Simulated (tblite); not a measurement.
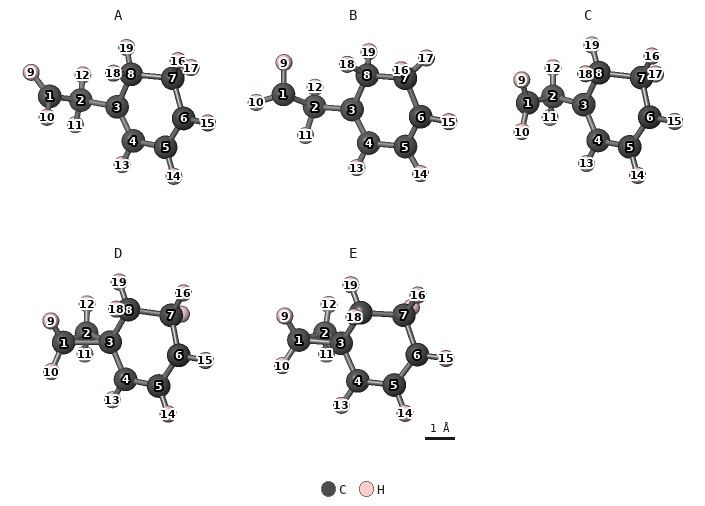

5 geometries from one relaxation of C8H11 (multiplicity 2), in shuffled order. The picture is a ball-and-stick view, seen at a tilt.

Method: tblite, GFN2-xTB geometry optimisation, gas phase. 

Q: Order the frames from highest to lowest energy.

A: B, A, C, D, E. They are steps 0, 78, 162, 175, 232, at +51.4 kcal/mol, +26.2 kcal/mol, +24.3 kcal/mol, +15.9 kcal/mol relative to the last. The largest move after the best rigid fit is that of H11, 1.36 Å. Largest moves by element: H 1.36 Å, C 0.73 Å. Among the contacts that change: C1–C3 2.500 → 1.509 Å, C3–C4 1.321 → 1.461 Å, C4–C5 1.457 → 1.382 Å, C5–C6 1.309 → 1.371 Å. New bonds form, among them: C1–C3 (2.50 → 1.51 Å). Bond angles that change, for instance: C1–C2–C3 111.6° → 60.1°, C2–C1–H9 104.2° → 118.2°, C4–C3–C8 126.4° → 113.5°. The energy falls by 51.4 kcal/mol in 232 geometry steps. Cost: 1.6 s on 1 thread of AMD EPYC 7B13 (shared host).
